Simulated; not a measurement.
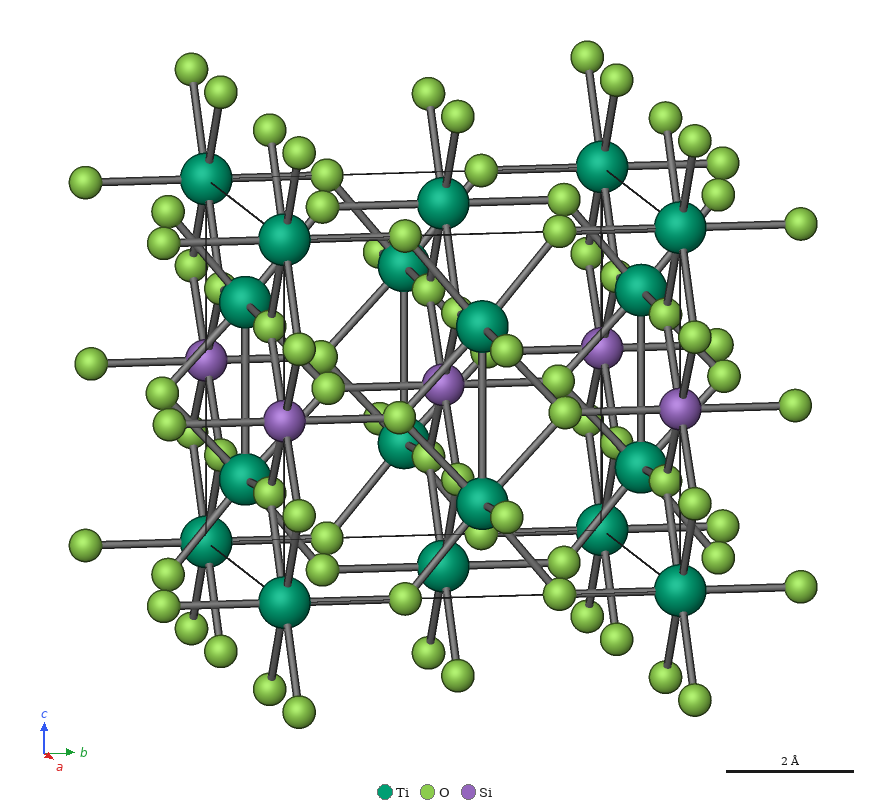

Drawn in the ball-and-stick manner and seen slightly off an axis. The conventional unit cell is drawn as a box. Some neighbours outside the box are added.

Ti3SiO8, space group Cmmm (No. 65), a = 6.341 Å, b = 6.357 Å, c = 5.787 Å, α = 90.00°, β = 90.00°, γ = 90.00°. Starting structure: a structure type filled with these elements by a generator (whether the compound takes this form wasn't checked). Earlier steps of the study, as a rule a relaxation of our own, may have changed the cell and positions, so they can lie some per cent off the listed ones. An electronic-structure calculation with the program was run on it.

This one geometry was computed with an electronic-structure code (DFT, plane waves, PAW) at four levels of theory: PBE, PBE0, r2SCAN and HSE06. It was relaxed beforehand with r2SCAN.

### Which level gives the highest pressure at this volume, and what does that say about its equilibrium volume?

Highest: PBE (6.1 GPa), which points to the largest equilibrium volume. Lowest, with the smallest volume: PBE0 (-2.8 GPa) and HSE06 (-2.7 GPa). Levels within 0.5 GPa of each other can't be told apart.

### How does the band gap change with the level of theory?

PBE: a gap of 1.61 eV, direct; r2SCAN: a gap of 1.97 eV, indirect, though the smallest direct gap is only 3 meV larger; HSE06: a gap of 3.15 eV, direct; PBE0: a gap of 3.92 eV, direct.

### Collect the results in a table.

| level | cutoff (eV) | k-mesh of the run's cell | gap (eV) | pressure (GPa) |
| --- | --- | --- | --- | --- |
| PBE | 420 | 6×6×4 | 1.61 | 6.1 |
| PBE0 | 420 | 4×4×4 | 3.92 | -2.8 |
| r2SCAN | 500 | 6×6×4 | 1.97 | 0.0 |
| HSE06 | 420 | 4×4×4 | 3.15 | -2.7 |

Gaps are taken on the k-mesh, the band path or extra points of each run.

Wall-clock times with 12 atoms in the input: r2SCAN single point, 2.4 s; PBE band structure, 3.2 s; PBE0 single point, 49 s; HSE06 single point, 52 s. They ran on one NVIDIA H100 GPU, with 2 threads of AMD EPYC 7R13 (Zen 3). The times give a sense of scale, and aren't a controlled comparison. The hosts were shared, so the times are rough. The program was a development build.
